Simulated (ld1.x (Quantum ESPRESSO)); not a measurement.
## W: pseudopotential generation

- system: tungsten (W, Z = 74), core [Kr] 4d10 4f14 5s2, reference valence 5p6 5d4 6s2 6p0, valence charge 12.
- method: ultrasoft potential, PBEsol, scalar-relativistic, made with ld1.x (Quantum ESPRESSO) 7.5

## Input
```
 &input
   title='W', zed=74., rel=1, dft='PBESOL', iswitch=3,
   config='[Xe] 4f14 5d4 6s2 6p0',
   nld=3, rlderiv=3.15, eminld=-5.0, emaxld=5.0, deld=0.02
 /
 &inputp
   pseudotype=3, tm=.true., lloc=-1, rcloc=1.85,
   nlcc=.true., new_core_ps=.true., rcore=0.80,
   file_pseudopw='W.UPF', file_wfcaegen='ae.wfc', file_wfcncgen='nc.wfc', file_beta='beta', file_chi='chi', file_wfcusgen='us.wfc'
 /
6
6S  1  0   2.00   0.00  2.60  2.90  0.0
6S  1  0   0.00   0.60  2.60  2.90  0.0
5P  2  1   6.00   0.00  2.00  2.60  0.0
6P  3  1   0.00   0.00  2.00  2.60  0.0
5D  3  2   4.00   0.00  1.60  1.75  0.0
5D  3  2   0.00   0.50  1.60  1.75  0.0
 &test
   configts(1)='5p6 5d4 6s2 6p0'
 /
```

Launched with:
```bash
ld1.x < W.in > W.out
```

## Output
```
     Program LD1 v.7.5
     --------------------------- All-electron run ----------------------------

     W
     scalar relativistic calculation

     atomic number is 74.00
     dft =PBESOL   lsd =0 sic =0 latt =0  beta=0.20 tr2=1.0E-14
     Exchange-correlation= PBESOL
                           (   1   4  10   8   0   0   0)
     mesh =1273 r(mesh) =  99.08072 a.u. xmin = -7.00 dx = 0.01250
     1 Ry =  13.60569312 eV, c = 137.03599908

     n l     nl                  e(Ry)          e(Ha)          e(eV)
     1 0     1S 1( 2.00)     -5106.1401     -2553.0700    -69472.5750
     2 0     2S 1( 2.00)      -881.3270      -440.6635    -11991.0646
     2 1     2P 1( 6.00)      -770.7920      -385.3960    -10487.1593
     3 0     3S 1( 2.00)      -202.9587      -101.4793     -2761.3933
     3 1     3P 1( 6.00)      -170.2322       -85.1161     -2316.1277
     4 0     4S 1( 2.00)       -41.8458       -20.9229      -569.3409
     4 1     4P 1( 6.00)       -31.1112       -15.5556      -423.2890
     3 2     3D 1(10.00)      -132.5923       -66.2962     -1804.0105
     5 0     5S 1( 2.00)        -5.8143        -2.9071       -79.1074
     5 1     5P 1( 6.00)        -3.1767        -1.5883       -43.2212
     4 2     4D 1(10.00)       -17.5123        -8.7561      -238.2667
     4 3     4F 1(14.00)        -2.4430        -1.2215       -33.2382
     5 2     5D 1( 4.00)        -0.3316        -0.1658        -4.5117
     6 0     6S 1( 2.00)        -0.4223        -0.2112        -5.7458
     6 1     6P 1( 0.00)        -0.0979        -0.0489        -1.3315

     final scf error:  2.3E-15 reached in  33 iterations

     Etot =  -32275.537659 Ry,  -16137.768830 Ha, -439131.060773 eV

     Ekin =   35567.121355 Ry,   17783.560677 Ha,  483915.338422 eV
     Encl =  -79818.466412 Ry,  -39909.233206 Ha,-1085985.559547 eV
     Eh   =   12611.683664 Ry,    6305.841832 Ha,  171590.697692 eV
     Exc  =    -635.876266 Ry,    -317.938133 Ha,   -8651.537340 eV

     normalization and overlap integrals

     s(1S/1S) =  1.000000  <r> =   0.0183  <r2> =    0.0005  r(max) =   0.0115
     s(2S/2S) =  1.000000  <r> =   0.0776  <r2> =    0.0071  r(max) =   0.0653
     s(2P/2P) =  1.000000  <r> =   0.0694  <r2> =    0.0059  r(max) =   0.0541
     s(3S/3S) =  1.000000  <r> =   0.2011  <r2> =    0.0462  r(max) =   0.1842
     s(3P/3P) =  1.000000  <r> =   0.2014  <r2> =    0.0470  r(max) =   0.1842
     s(4S/4S) =  1.000000  <r> =   0.4496  <r2> =    0.2282  r(max) =   0.4204
     s(4P/4P) =  1.000000  <r> =   0.4781  <r2> =    0.2601  r(max) =   0.4419
     s(3D/3D) =  1.000000  <r> =   0.1824  <r2> =    0.0390  r(max) =   0.1490
     s(5S/5S) =  1.000000  <r> =   1.0667  <r2> =    1.2791  r(max) =   0.9593
     s(5P/5P) =  1.000000  <r> =   1.2493  <r2> =    1.7719  r(max) =   1.0870
     s(4D/4D) =  1.000000  <r> =   0.5115  <r2> =    0.3032  r(max) =   0.4531
     s(4F/4F) =  1.000000  <r> =   0.6078  <r2> =    0.4646  r(max) =   0.4310
     s(5D/5D) =  1.000000  <r> =   2.0716  <r2> =    5.2601  r(max) =   1.4858
     s(6S/6S) =  1.000000  <r> =   3.1621  <r2> =   11.4190  r(max) =   2.6404
     s(6P/6P) =  1.000000  <r> =   4.7859  <r2> =   27.0086  r(max) =   3.7004

     ------------------------ End of All-electron run ------------------------

     --------------------- Generating US pseudopotential ---------------------

      Generating local potential from pseudized AE potential:
      Matching radius rcloc =   1.8500

      Local pseudo, rcloc= 1.861 Estimated cut-off energy=     7.27 Ry

      Computing core charge for nlcc:

       r > 0.81 : true rho core
      Core charge pseudized with two Bessel functions
      Integrated core pseudo-charge :  32.73

      Wfc   6S  rcut= 2.575  Using Troullier-Martins method
      Wfc-us  6S rcutus= 2.918  Estimated cut-off energy=     5.40 Ry

      Wfc   6S  rcut= 2.575  Using Troullier-Martins method
      Wfc-us  6S rcutus= 2.918  Estimated cut-off energy=     7.60 Ry

      Wfc   5P  rcut= 2.006  Using Troullier-Martins method
      Wfc-us  5P rcutus= 2.575  Estimated cut-off energy=    13.51 Ry

      Wfc   6P  rcut= 2.006  Using Troullier-Martins method
      Wfc-us  6P rcutus= 2.575  Estimated cut-off energy=    10.35 Ry

      Wfc   5D  rcut= 1.601  Using Troullier-Martins method
      Wfc-us  5D rcutus= 1.770  Estimated cut-off energy=    36.02 Ry

      Wfc   5D  rcut= 1.601  Using Troullier-Martins method
      Wfc-us  5D rcutus= 1.770  Estimated cut-off energy=    38.25 Ry

     ------------------- End of pseudopotential generation -------------------

     --------------------------- All-electron run ----------------------------

     W
     scalar relativistic calculation

     atomic number is 74.00
     dft =PBESOL   lsd =0 sic =0 latt =0  beta=0.20 tr2=1.0E-14
     Exchange-correlation= PBESOL
                           (   1   4  10   8   0   0   0)
     mesh =1273 r(mesh) =  99.08072 a.u. xmin = -7.00 dx = 0.01250
     1 Ry =  13.60569312 eV, c = 137.03599908

     n l     nl                  e(Ry)          e(Ha)          e(eV)
     1 0     1S 1( 2.00)     -5106.1401     -2553.0700    -69472.5750
     2 0     2S 1( 2.00)      -881.3270      -440.6635    -11991.0646
     2 1     2P 1( 6.00)      -770.7920      -385.3960    -10487.1593
     3 0     3S 1( 2.00)      -202.9587      -101.4793     -2761.3933
     3 1     3P 1( 6.00)      -170.2322       -85.1161     -2316.1277
     4 0     4S 1( 2.00)       -41.8458       -20.9229      -569.3409
     4 1     4P 1( 6.00)       -31.1112       -15.5556      -423.2890
     3 2     3D 1(10.00)      -132.5923       -66.2962     -1804.0105
     5 0     5S 1( 2.00)        -5.8143        -2.9071       -79.1074
     5 1     5P 1( 6.00)        -3.1767        -1.5883       -43.2212
     4 2     4D 1(10.00)       -17.5123        -8.7561      -238.2667
     4 3     4F 1(14.00)        -2.4430        -1.2215       -33.2382
     5 2     5D 1( 4.00)        -0.3316        -0.1658        -4.5117
     6 0     6S 1( 2.00)        -0.4223        -0.2112        -5.7458
     6 1     6P 1( 0.00)        -0.0979        -0.0489        -1.3315

     final scf error:  2.3E-15 reached in  33 iterations

     Etot =  -32275.537659 Ry,  -16137.768830 Ha, -439131.060773 eV

     Ekin =   35567.121355 Ry,   17783.560677 Ha,  483915.338422 eV
     Encl =  -79818.466412 Ry,  -39909.233206 Ha,-1085985.559547 eV
     Eh   =   12611.683664 Ry,    6305.841832 Ha,  171590.697692 eV
     Exc  =    -635.876266 Ry,    -317.938133 Ha,   -8651.537340 eV

     normalization and overlap integrals

     s(1S/1S) =  1.000000  <r> =   0.0183  <r2> =    0.0005  r(max) =   0.0115
     s(2S/2S) =  1.000000  <r> =   0.0776  <r2> =    0.0071  r(max) =   0.0653
     s(2P/2P) =  1.000000  <r> =   0.0694  <r2> =    0.0059  r(max) =   0.0541
     s(3S/3S) =  1.000000  <r> =   0.2011  <r2> =    0.0462  r(max) =   0.1842
     s(3P/3P) =  1.000000  <r> =   0.2014  <r2> =    0.0470  r(max) =   0.1842
     s(4S/4S) =  1.000000  <r> =   0.4496  <r2> =    0.2282  r(max) =   0.4204
     s(4P/4P) =  1.000000  <r> =   0.4781  <r2> =    0.2601  r(max) =   0.4419
     s(3D/3D) =  1.000000  <r> =   0.1824  <r2> =    0.0390  r(max) =   0.1490
     s(5S/5S) =  1.000000  <r> =   1.0667  <r2> =    1.2791  r(max) =   0.9593
     s(5P/5P) =  1.000000  <r> =   1.2493  <r2> =    1.7719  r(max) =   1.0870
     s(4D/4D) =  1.000000  <r> =   0.5115  <r2> =    0.3032  r(max) =   0.4531
     s(4F/4F) =  1.000000  <r> =   0.6078  <r2> =    0.4646  r(max) =   0.4310
     s(5D/5D) =  1.000000  <r> =   2.0716  <r2> =    5.2601  r(max) =   1.4858
     s(6S/6S) =  1.000000  <r> =   3.1621  <r2> =   11.4190  r(max) =   2.6404
     s(6P/6P) =  1.000000  <r> =   4.7859  <r2> =   27.0086  r(max) =   3.7004

     ------------------------ End of All-electron run ------------------------

     Computing logarithmic derivative in   3.16516

       Warning: n=2, l=1 expected 0 nodes, found 2
       Setting wfc to zero for this iteration
       (This warning will only be printed once per wavefunction)

       Zero norm: self consistency problem; state:  1 (l=  1, j=0.0)

       Warning: n=1, l=0 expected 0 nodes, found 1
       Setting wfc to zero for this iteration
       (This warning will only be printed once per wavefunction)

       Zero norm: self consistency problem; state:  3 (l=  0, j=0.0)
       Zero norm: self consistency problem; state:  3 (l=  0, j=0.0)
       Zero norm: self consistency problem; state:  1 (l=  1, j=0.0)

 %%%%%%%%%%%%%%%%%%%%%%%%%%%%%%%%%%%%%%%%%%%%%%%%%%%%%%%%%%%%%%%%%%%%%%%%%%%%%%
     Error in routine chargeps (1):
     negative rho
 %%%%%%%%%%%%%%%%%%%%%%%%%%%%%%%%%%%%%%%%%%%%%%%%%%%%%%%%%%%%%%%%%%%%%%%%%%%%%%

     stopping ...
```

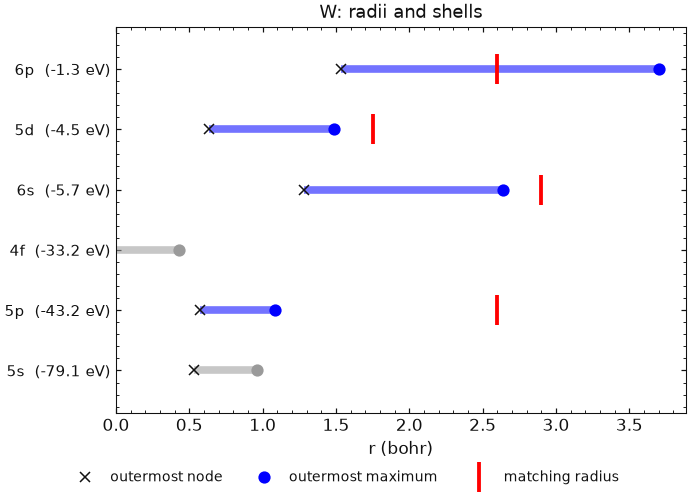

*Outer shells of the all-electron reference atom: each bar runs from the outermost node (or the nucleus) to the outermost maximum of u(r); the tick is the radius chosen for the pseudo-wave. Shells without a tick have no pseudo-wave of their own. Levels, nodes and maxima are from ld1.x, scalar-relativistic.*

- Radii against the shells: 5p: 2.60 bohr, outside the maximum; 6s: 2.90 bohr, outside the maximum; 5d: 1.75 bohr, outside the maximum; 6p: 2.60 bohr, between node and maximum.

## What the run reported

- outcome: ended with an error
- hardware: 1 CPU thread, shared host
- wall time: 0.86 s

## What went wrong

The generator stopped with the message “chargeps: negative rho”. In words: the spherical valence density built from the smooth waves and the augmentation charge turned negative at some radius.
